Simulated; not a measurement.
**C2H2O3: an energy map over bond length C4–H6 and bond length C4–H7**

How does the energy of C₂H₂O₃, SMILES O=C1OCO1 change over two coordinates at once? A grid of runs gives the map.

Program: an electronic-structure code. Level of theory: RKS SPW92 (LDA)/def2-TZVP. These are calculated values, not measurements.

### 1 Starting geometry

SMILES `O=C1OCO1`, 7 atoms, charge 0, spin multiplicity 1.

Atoms are counted from 1 here; the program's logs count them from 0.

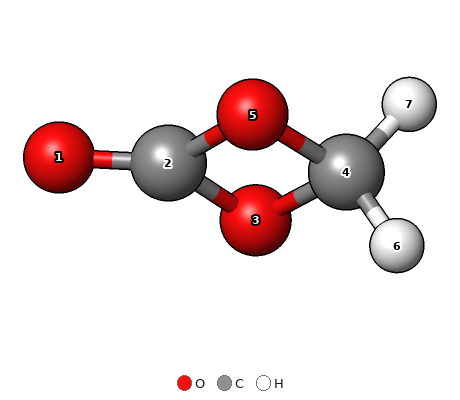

The starting geometry (oxygen red, carbon grey, hydrogen white); atoms are numbered from 1 in the order of the file.

As a file:

```mol
C2H2O3
  3D, bonds by distance, orders not assigned

  7  7  0  0  0  0  0  0  0  0999 V2000
   -0.3741   -2.2593    0.1619 O   0  0
   -0.1754   -1.0915    0.0744 C   0  0
    0.9295   -0.3116    0.3685 O   0  0
    0.1480    0.8087   -0.0679 C   0  0
   -0.9690   -0.0426   -0.3565 O   0  0
   -0.0611    1.5318    0.7480 H   0  0
    0.5634    1.2966   -0.9743 H   0  0
  1  2  8  0
  2  3  8  0
  2  5  8  0
  3  4  8  0
  4  5  8  0
  4  6  8  0
  4  7  8  0
M  END
```

This geometry comes from a loose relaxation at PBE in a small basis, which is not shown.

### 2 The minimum at this level

input.yaml

```yaml
crystal:
  periodic: [false, false, false]
  atoms:
    - { symbol: O, position_ang: [-0.374147, -2.259313, 0.161922] }
    - { symbol: C, position_ang: [-0.175392, -1.091524, 0.07441] }
    - { symbol: O, position_ang: [0.929514, -0.31158, 0.368496] }
    - { symbol: C, position_ang: [0.147996, 0.808692, -0.067857] }
    - { symbol: O, position_ang: [-0.968987, -0.042629, -0.356529] }
    - { symbol: H, position_ang: [-0.061135, 1.531806, 0.748049] }
    - { symbol: H, position_ang: [0.563351, 1.296648, -0.974291] }
basis:
  gaussian: { orbitals: def2-TZVP }
hamiltonian:
  xc: lda
output:
  forces: true
relax:
  f_tol: 0.003
  max_steps: 120
```

Launch:

```bash
dft run input.yaml --threads 1 --pin off --max-ram 2560MiB --backend cpu --events-out ev --progress --plain --runs-dir out
```

The program printed (excerpt; [...] marks lines left out):

```text
Warning: RAYON_NUM_THREADS=1 ignored (pool sized by the plan → 1); use --threads N
[...]
Functional definition: SPW92
[...]
901 factors; their error is unknown
[...]
mean field -8188.28149246 eV, -300.9137946315 hartree, gradient 8.8e-6 eV, S^2 0.000000; 0 other end points of the search recorded, 0 dependent functions left out
[...]
reference -8188.28151977 eV, -300.9137956351 hartree; 19, 19 occupied and 148, 148 virtual orbitals, 901 factors
relax step   1: F+E_penalty+E_count = -8188.28149246 eV  Δ(F+E_penalty+E_count) = +0.000e0 eV  max|allowed force component| = 1.050e0 eV/Å  Δτ_max = 0.0000 Å  (31 SCF iters, accepted)
[...]
relax step   4: F+E_penalty+E_count = -8188.30272313 eV  Δ(F+E_penalty+E_count) = -4.907e-5 eV  max|allowed force component| = 1.519e-2 eV/Å  Δτ_max = 0.0006 Å  (35 SCF iters, accepted)
[...]
relax step   5: F+E_penalty+E_count = -8188.30272900 eV  Δ(F+E_penalty+E_count) = -5.872e-6 eV  max|allowed force component| = 1.857e-3 eV/Å  Δτ_max = 0.0005 Å  (34 SCF iters, accepted)
901 factors; their error is unknown
[...]
mean field -8188.30272900 eV, -300.9145750599 hartree, gradient 2.3e-5 eV, S^2 0.000000; 1 other end points of the search recorded, 0 dependent functions left out
[...]
reference -8188.30275622 eV, -300.9145760603 hartree; 19, 19 occupied and 148, 148 virtual orbitals, 901 factors
Total energy: -8188.30275622 eV, -300.9145760603 hartree
Atom 0 at    -0.370731    -2.239247     0.160338 Å, force     0.000120    -0.000306    -0.000539 eV/Å
Atom 1 at    -0.173680    -1.081595     0.073639 Å, force    -0.000754    -0.000528     0.001857 eV/Å
Atom 2 at     0.919477    -0.308766     0.364569 Å, force     0.000477    -0.000122    -0.001007 eV/Å
Atom 3 at     0.147426     0.805083    -0.067546 Å, force    -0.000213     0.000692     0.001028 eV/Å
Atom 4 at    -0.958579    -0.042796    -0.352661 Å, force     0.000232    -0.000185    -0.001087 eV/Å
Atom 5 at    -0.062999     1.517124     0.747502 Å, force     0.000329     0.000244    -0.000800 eV/Å
Atom 6 at     0.560286     1.282298    -0.971642 Å, force    -0.000191     0.000204     0.000547 eV/Å
Dipole moment:     0.132753     0.779855    -0.058425 e Å
```

Run time: 8.5 s. Hardware: 1 thread of AMD EPYC 9R45 (Zen 5), shared host; peak memory 0.28 GiB.

Along the way:

```
step  energy from step 1 (eV)  largest force component (eV/Å)
   1                   0.0000                          1.0502
   2                  -0.0184                          0.3015
   3                  -0.0212                          0.0775
   4                  -0.0212                          0.0152
   5                  -0.0212                          0.0019
```

Distances of close pairs at the start and the end, largest changes first:

| bond | before (Å) | after (Å) | change (Å) |
| --- | --- | --- | --- |
| C2–O5 | 1.384 | 1.370 | -0.014 |
| C2–O3 | 1.384 | 1.370 | -0.014 |
| O3–C4 | 1.434 | 1.422 | -0.011 |
| C4–O5 | 1.434 | 1.422 | -0.011 |
| O1–C2 | 1.188 | 1.177 | -0.010 |
| C4–H6 | 1.110 | 1.103 | -0.008 |
| C4–H7 | 1.110 | 1.103 | -0.008 |

### 3 Setting up the map

- bond length C4–H6: 15 values from 0.970 to 1.378 Å
- bond length C4–H7: 15 values from 0.904 to 1.654 Å

Nothing else is relaxed (all other coordinates rigid). Energies count from the relaxed molecule at the same level.

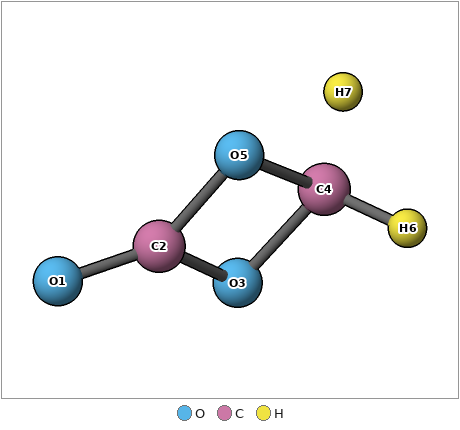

The geometry at bond length C4–H6 = 1.029 Å, bond length C4–H7 = 1.386 Å.

Below, 3 of the grid's runs; all are launched alike.

### 4 The run at bond length C4–H6 = 1.116 Å, bond length C4–H7 = 1.118 Å

input.yaml

```yaml
crystal:
  periodic: [false, false, false]
  atoms:
    - { symbol: O, position_ang: [-0.370731, -2.239247, 0.160338] }
    - { symbol: C, position_ang: [-0.17368, -1.081595, 0.073639] }
    - { symbol: O, position_ang: [0.919477, -0.308766, 0.364569] }
    - { symbol: C, position_ang: [0.147426, 0.805083, -0.067546] }
    - { symbol: O, position_ang: [-0.958579, -0.042796, -0.352661] }
    - { symbol: H, position_ang: [-0.065569, 1.52582, 0.757456] }
    - { symbol: H, position_ang: [0.566078, 1.288993, -0.984326] }
basis:
  gaussian: { orbitals: def2-TZVP }
hamiltonian:
  xc: lda
output:
  forces: true
```

Launch:

```bash
dft run input.yaml --threads 1 --pin off --max-ram 2560MiB --backend cpu --events-out ev --progress --plain --runs-dir out
```

The program printed (excerpt; [...] marks lines left out):

```text
Warning: RAYON_NUM_THREADS=1 ignored (pool sized by the plan → 1); use --threads N
[...]
[... 1 set-up line as earlier in the session ...]
[...]
901 factors; their error is unknown
[...]
mean field -8188.29628598 eV, -300.9143382833 hartree, gradient 4.4e-5 eV, S^2 0.000000; 0 other end points of the search recorded, 0 dependent functions left out
[...]
reference -8188.29631334 eV, -300.9143392886 hartree; 19, 19 occupied and 148, 148 virtual orbitals, 901 factors
Total energy: -8188.29631334 eV, -300.9143392886 hartree
Atom 0 at    -0.370731    -2.239247     0.160338 Å, force     0.000517     0.002121    -0.000682 eV/Å
Atom 1 at    -0.173680    -1.081595     0.073639 Å, force    -0.001575    -0.005881     0.002049 eV/Å
Atom 2 at     0.919477    -0.308766     0.364569 Å, force    -0.007195     0.024032    -0.007526 eV/Å
Atom 3 at     0.147426     0.805083    -0.067546 Å, force     0.084630     0.402171    -0.072264 eV/Å
Atom 4 at    -0.958579    -0.042796    -0.352661 Å, force     0.015857     0.020679     0.001291 eV/Å
Atom 5 at    -0.065569     1.525820     0.757456 Å, force     0.082535    -0.253181    -0.310037 eV/Å
Atom 6 at     0.566078     1.288993    -0.984326 Å, force    -0.174769    -0.189940     0.387169 eV/Å
Dipole moment:     0.132284     0.777248    -0.058164 e Å
```

It took 1.2 s on 1 thread of AMD EPYC 9R45 (Zen 5), shared host; peak memory 0.17 GiB.

That is 0.15 kcal/mol from the zero.

### 5 Grid point bond length C4–H6 = 1.029 Å, bond length C4–H7 = 1.386 Å

input.yaml, as its differences from that of step 4:

```diff
@@ -8,4 +8,4 @@
     - { symbol: O, position_ang: [-0.958579, -0.042796, -0.352661] }
-    - { symbol: H, position_ang: [-0.065569, 1.52582, 0.757456] }
-    - { symbol: H, position_ang: [0.566078, 1.288993, -0.984326] }
+    - { symbol: H, position_ang: [-0.048964, 1.469634, 0.693141] }
+    - { symbol: H, position_ang: [0.666435, 1.404993, -1.204091] }
 basis:
```

Launch:

```bash
dft run input.yaml --threads 1 --pin off --max-ram 2560MiB --backend cpu --events-out ev --progress --plain --runs-dir out
```

The program printed (excerpt; [...] marks lines left out):

```text
Warning: RAYON_NUM_THREADS=1 ignored (pool sized by the plan → 1); use --threads N
[...]
[... 1 set-up line as earlier in the session ...]
[...]
901 factors; their error is unknown
[...]
mean field -8187.45380915 eV, -300.8833778307 hartree, gradient 3.8e-5 eV, S^2 0.000000; 0 other end points of the search recorded, 0 dependent functions left out
[...]
reference -8187.45383831 eV, -300.8833789025 hartree; 19, 19 occupied and 148, 148 virtual orbitals, 901 factors
Total energy: -8187.45383831 eV, -300.8833789025 hartree
Atom 0 at    -0.370731    -2.239247     0.160338 Å, force     0.003191     0.040532     0.006558 eV/Å
Atom 1 at    -0.173680    -1.081595     0.073639 Å, force     0.006819    -0.074791    -0.045474 eV/Å
Atom 2 at     0.919477    -0.308766     0.364569 Å, force    -0.034863     0.218836    -0.124048 eV/Å
Atom 3 at     0.147426     0.805083    -0.067546 Å, force     1.844914    -0.623552    -5.061913 eV/Å
Atom 4 at    -0.958579    -0.042796    -0.352661 Å, force     0.159310     0.191254    -0.049879 eV/Å
Atom 5 at    -0.048964     1.469634     0.693141 Å, force    -0.445797     1.990627     1.905480 eV/Å
Atom 6 at     0.666435     1.404993    -1.204091 Å, force    -1.533574    -1.742906     3.369277 eV/Å
Dipole moment:     0.118296     0.742936    -0.034261 e Å
```

Run time: 1.3 s. Hardware: 1 thread of AMD EPYC 9R45 (Zen 5), shared host; peak memory 0.17 GiB.

That is 19.6 kcal/mol from the zero.

### 6 The run at bond length C4–H6 = 0.970 Å, bond length C4–H7 = 0.904 Å

input.yaml, as its differences from that of step 5:

```diff
@@ -8,4 +8,4 @@
     - { symbol: O, position_ang: [-0.958579, -0.042796, -0.352661] }
-    - { symbol: H, position_ang: [-0.048964, 1.469634, 0.693141] }
-    - { symbol: H, position_ang: [0.666435, 1.404993, -1.204091] }
+    - { symbol: H, position_ang: [-0.037704, 1.43153, 0.649526] }
+    - { symbol: H, position_ang: [0.485943, 1.196366, -0.808842] }
 basis:
```

Launch:

```bash
dft run input.yaml --threads 1 --pin off --max-ram 2560MiB --backend cpu --events-out ev --progress --plain --runs-dir out
```

The program printed (excerpt; [...] marks lines left out):

```text
Warning: RAYON_NUM_THREADS=1 ignored (pool sized by the plan → 1); use --threads N
[...]
[... 1 set-up line as earlier in the session ...]
[...]
901 factors; their error is unknown
[...]
mean field -8187.01423750 eV, -300.8672238707 hartree, gradient 3.4e-5 eV, S^2 0.000000; 0 other end points of the search recorded, 0 dependent functions left out
[...]
reference -8187.01426395 eV, -300.8672248424 hartree; 19, 19 occupied and 148, 148 virtual orbitals, 901 factors
Total energy: -8187.01426395 eV, -300.8672248424 hartree
Atom 0 at    -0.370731    -2.239247     0.160338 Å, force    -0.002274    -0.013297     0.000909 eV/Å
Atom 1 at    -0.173680    -1.081595     0.073639 Å, force     0.007413     0.048945    -0.001157 eV/Å
Atom 2 at     0.919477    -0.308766     0.364569 Å, force     0.085810    -0.232150     0.069956 eV/Å
Atom 3 at     0.147426     0.805083    -0.067546 Å, force    -2.958042    -8.190023     4.708595 eV/Å
Atom 4 at    -0.958579    -0.042796    -0.352661 Å, force    -0.163676    -0.196908    -0.025310 eV/Å
Atom 5 at    -0.037704     1.431530     0.649526 Å, force    -1.247437     3.832141     4.687470 eV/Å
Atom 6 at     0.485943     1.196366    -0.808842 Å, force     4.278206     4.751292    -9.440463 eV/Å
Dipole moment:     0.135753     0.800047    -0.058795 e Å
```

It took 1.3 s on 1 thread of AMD EPYC 9R45 (Zen 5), shared host; peak memory 0.17 GiB.

That is 29.7 kcal/mol from the zero.

### 7 Energy over the grid

225 points were computed. Energies in kcal/mol, from the relaxed molecule at the same level:

| bond length C4–H7 (Å) ↓, bond length C4–H6 (Å) → | 0.970 | 0.999 | 1.029 | 1.058 | 1.087 | 1.116 | 1.145 | 1.174 | 1.203 | 1.232 | 1.262 | 1.291 | 1.320 | 1.349 | 1.378 |
| --- | --- | --- | --- | --- | --- | --- | --- | --- | --- | --- | --- | --- | --- | --- | --- |
| 1.654 | 52.0 | 48.5 | 46.1 | 44.7 | 44.1 | 44.1 | 44.7 | 45.8 | 47.3 | 49.1 | 51.3 | 53.6 | 56.1 | 58.7 | 61.5 |
| 1.600 | 46.6 | 43.2 | 40.8 | 39.4 | 38.7 | 38.8 | 39.4 | 40.5 | 42.0 | 43.8 | 45.9 | 48.2 | 50.7 | 53.4 | 56.1 |
| 1.547 | 41.4 | 37.9 | 35.5 | 34.1 | 33.4 | 33.5 | 34.1 | 35.2 | 36.6 | 38.5 | 40.6 | 42.9 | 45.4 | 48.0 | 50.8 |
| 1.493 | 36.0 | 32.5 | 30.1 | 28.6 | 28.0 | 28.1 | 28.7 | 29.7 | 31.2 | 33.0 | 35.1 | 37.4 | 39.9 | 42.6 | 45.3 |
| 1.440 | 30.7 | 27.2 | 24.8 | 23.4 | 22.7 | 22.8 | 23.4 | 24.4 | 25.9 | 27.7 | 29.8 | 32.1 | 34.6 | 37.2 | 39.9 |
| 1.386 | 25.5 | 22.0 | 19.6 | 18.2 | 17.5 | 17.5 | 18.1 | 19.2 | 20.6 | 22.4 | 24.6 | 26.8 | 29.3 | 31.9 | 34.6 |
| 1.332 | 20.6 | 17.1 | 14.6 | 13.2 | 12.6 | 12.6 | 13.2 | 14.2 | 15.7 | 17.4 | 19.6 | 21.8 | 24.3 | 26.9 | 29.6 |
| 1.279 | 16.2 | 12.7 | 10.3 | 8.8 | 8.2 | 8.2 | 8.7 | 9.8 | 11.2 | 13.0 | 15.1 | 17.4 | 19.8 | 22.4 | 25.1 |
| 1.225 | 12.4 | 8.9 | 6.5 | 5.0 | 4.4 | 4.4 | 4.9 | 6.0 | 7.4 | 9.1 | 11.2 | 13.5 | 15.9 | 18.5 | 21.2 |
| 1.172 | 9.7 | 6.2 | 3.7 | 2.3 | 1.6 | 1.6 | 2.1 | 3.2 | 4.6 | 6.3 | 8.4 | 10.7 | 13.1 | 15.7 | 18.3 |
| 1.118 | 8.3 | 4.8 | 2.3 | 0.9 | 0.2 | 0.1 | 0.7 | 1.7 | 3.1 | 4.8 | 6.9 | 9.2 | 11.6 | 14.1 | 16.8 |
| 1.065 | 8.8 | 5.3 | 2.8 | 1.3 | 0.6 | 0.6 | 1.1 | 2.1 | 3.5 | 5.2 | 7.3 | 9.5 | 12.0 | 14.5 | 17.2 |
| 1.011 | 11.9 | 8.4 | 5.9 | 4.4 | 3.7 | 3.7 | 4.2 | 5.2 | 6.6 | 8.3 | 10.3 | 12.6 | 15.0 | 17.5 | 20.2 |
| 0.958 | 18.4 | 14.9 | 12.4 | 10.9 | 10.2 | 10.1 | 10.6 | 11.6 | 13.0 | 14.7 | 16.7 | 19.0 | 21.3 | 23.9 | 26.5 |
| 0.904 | 29.7 | 26.2 | 23.7 | 22.2 | 21.5 | 21.4 | 21.9 | 22.9 | 24.3 | 26.0 | 28.0 | 30.2 | 32.6 | 35.1 | 37.8 |

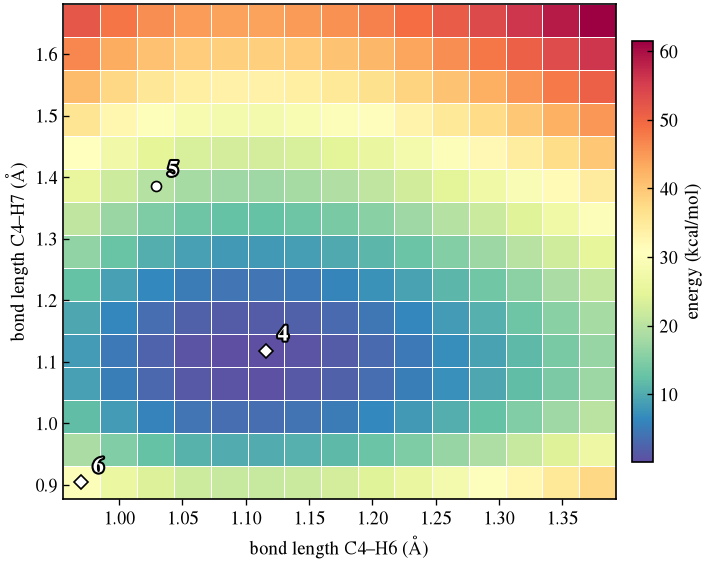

The map; numbers mark the steps of this session that print a point's run. In the figure: one coloured cell a grid point.

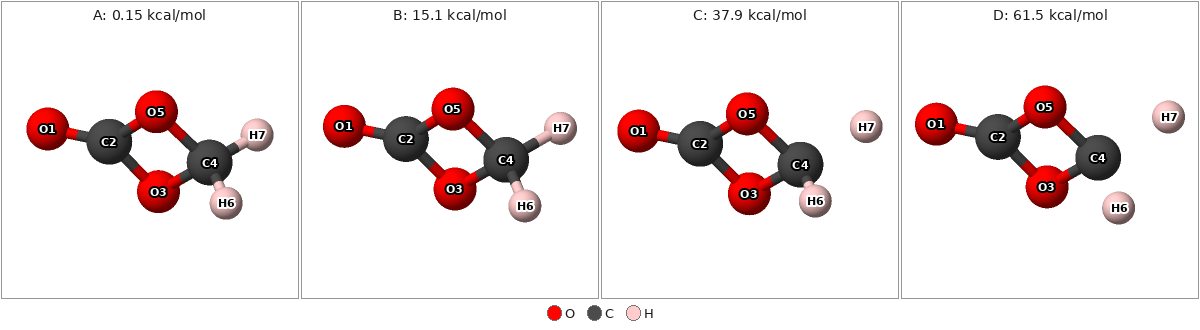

Structures on the grid, at one scale: A at bond length C4–H6 = 1.116 Å, bond length C4–H7 = 1.118 Å; B at bond length C4–H6 = 1.262 Å, bond length C4–H7 = 1.279 Å; C at bond length C4–H6 = 0.999 Å, bond length C4–H7 = 1.547 Å; D at bond length C4–H6 = 1.378 Å, bond length C4–H7 = 1.654 Å.

On the same grid, largest force on an atom (eV/Å):

```
bond length C4–H7 (Å) ↓, bond length C4–H6 (Å) →  0.970  0.999  1.029  1.058  1.087  1.116  1.145  1.174  1.203  1.232  1.262  1.291  1.320  1.349  1.378
                                           1.654    8.3    6.7    5.3    4.2    4.2    4.2    4.2    4.2    4.2    4.2    4.2    4.2    4.2    4.2    4.2
                                           1.600    8.4    6.7    5.4    4.3    4.3    4.3    4.3    4.3    4.3    4.3    4.3    4.3    4.3    4.3    4.3
                                           1.547    8.4    6.8    5.5    4.4    4.4    4.4    4.4    4.4    4.4    4.4    4.4    4.4    4.4    4.4    4.4
                                           1.493    8.5    6.8    5.5    4.5    4.3    4.4    4.4    4.4    4.4    4.4    4.4    4.4    4.4    4.4    4.4
                                           1.440    8.4    6.8    5.5    4.5    4.3    4.3    4.3    4.3    4.3    4.3    4.3    4.3    4.3    4.3    4.3
                                           1.386    8.3    6.7    5.4    4.4    4.1    4.1    4.1    4.1    4.1    4.1    4.1    4.2    4.2    4.2    4.2
                                           1.332    8.2    6.6    5.2    4.3    3.8    3.8    3.8    3.8    3.8    3.8    3.9    3.9    3.9    4.0    4.1
                                           1.279    7.9    6.3    4.9    4.0    3.4    3.4    3.4    3.4    3.4    3.4    3.4    3.5    3.8    4.0    4.1
                                           1.225    7.4    5.8    4.4    3.4    2.7    2.7    2.7    2.7    2.7    2.8    3.2    3.5    3.8    4.0    4.1
                                           1.172    6.9    5.2    3.8    2.7    1.9    1.8    1.8    1.8    2.4    2.8    3.2    3.5    3.7    3.9    4.1
                                           1.118    6.2    4.4    2.9    1.7    0.8    0.5    1.2    1.8    2.4    2.8    3.2    3.5    3.7    3.9    4.1
                                           1.065    6.2    4.4    2.9    1.6    1.3    1.5    2.0    2.5    2.9    3.3    3.6    3.8    4.0    4.2    4.2
                                           1.011    6.2    4.4    3.8    3.8    3.7    3.8    4.2    4.6    5.0    5.3    5.6    5.8    5.9    6.1    6.2
                                           0.958    7.0    7.0    7.0    7.0    7.0    7.0    7.3    7.7    8.0    8.3    8.5    8.7    8.9    9.0    9.1
                                           0.904   11.4   11.4   11.4   11.4   11.4   11.4   11.7   12.0   12.3   12.5   12.8   13.0   13.1   13.2   13.3
```

On the same grid, dipole moment (D):

```tsv
bond length C4–H7 (Å) ↓, bond length C4–H6 (Å) →	0.970	0.999	1.029	1.058	1.087	1.116	1.145	1.174	1.203	1.232	1.262	1.291	1.320	1.349	1.378
1.654	3.29	3.29	3.29	3.29	3.29	3.29	3.28	3.27	3.27	3.26	3.24	3.23	3.22	3.20	3.18
1.600	3.36	3.36	3.36	3.36	3.36	3.35	3.35	3.34	3.33	3.32	3.31	3.29	3.28	3.26	3.24
1.547	3.43	3.43	3.43	3.43	3.42	3.42	3.41	3.41	3.40	3.38	3.37	3.35	3.34	3.32	3.30
1.493	3.50	3.50	3.50	3.49	3.49	3.48	3.48	3.47	3.46	3.44	3.43	3.41	3.40	3.38	3.35
1.440	3.56	3.56	3.56	3.55	3.55	3.54	3.53	3.52	3.51	3.50	3.48	3.47	3.45	3.43	3.41
1.386	3.62	3.62	3.62	3.61	3.61	3.60	3.59	3.58	3.57	3.55	3.54	3.52	3.50	3.48	3.45
1.332	3.68	3.67	3.67	3.67	3.66	3.65	3.64	3.63	3.62	3.60	3.58	3.56	3.54	3.52	3.50
1.279	3.73	3.72	3.72	3.71	3.71	3.70	3.69	3.67	3.66	3.64	3.62	3.60	3.58	3.56	3.53
1.225	3.77	3.77	3.76	3.75	3.75	3.74	3.72	3.71	3.69	3.68	3.66	3.64	3.61	3.59	3.56
1.172	3.81	3.80	3.80	3.79	3.78	3.77	3.76	3.74	3.73	3.71	3.69	3.66	3.64	3.61	3.59
1.118	3.84	3.84	3.83	3.82	3.81	3.80	3.78	3.77	3.75	3.73	3.71	3.69	3.66	3.63	3.61
1.065	3.87	3.86	3.85	3.84	3.83	3.82	3.80	3.79	3.77	3.75	3.73	3.70	3.68	3.65	3.62
1.011	3.89	3.88	3.87	3.86	3.85	3.83	3.82	3.80	3.78	3.76	3.74	3.71	3.69	3.66	3.63
0.958	3.90	3.89	3.88	3.87	3.86	3.84	3.83	3.81	3.79	3.77	3.74	3.72	3.69	3.66	3.63
0.904	3.91	3.90	3.89	3.88	3.86	3.85	3.83	3.81	3.79	3.77	3.74	3.72	3.69	3.66	3.63
```

### 8 Summary of results

```
                       quantity                                                                                                                                                           value
                   lowest point                                                                                         bond length C4–H6 = 1.116 Å, bond length C4–H7 = 1.118 Å, 0.15 kcal/mol
         highest computed point                                                                        bond length C4–H6 = 1.378 Å, bond length C4–H7 = 1.654 Å, 61.3 kcal/mol above the lowest
largest force on an atom (eV/Å)    0.5 at bond length C4–H6 = 1.116 Å, bond length C4–H7 = 1.118 Å to 13.3 at bond length C4–H6 = 1.378 Å, bond length C4–H7 = 0.904 Å; 0.5 at the lowest point
              dipole moment (D)  3.18 at bond length C4–H6 = 1.378 Å, bond length C4–H7 = 1.654 Å to 3.91 at bond length C4–H6 = 0.970 Å, bond length C4–H7 = 0.904 Å; 3.80 at the lowest point
        time for the whole task                                                                                                                                  5 min on 1 thread, shared host
```

In words: The lowest computed point is at bond length C4–H6 = 1.116 Å, bond length C4–H7 = 1.118 Å, 0.15 kcal/mol from the relaxed molecule at the same level. No other kind of well shows on this grid. The highest computed point, bond length C4–H6 = 1.378 Å, bond length C4–H7 = 1.654 Å, lies 61.3 kcal/mol above the lowest. Round the minimum the two coordinates are nearly uncoupled.
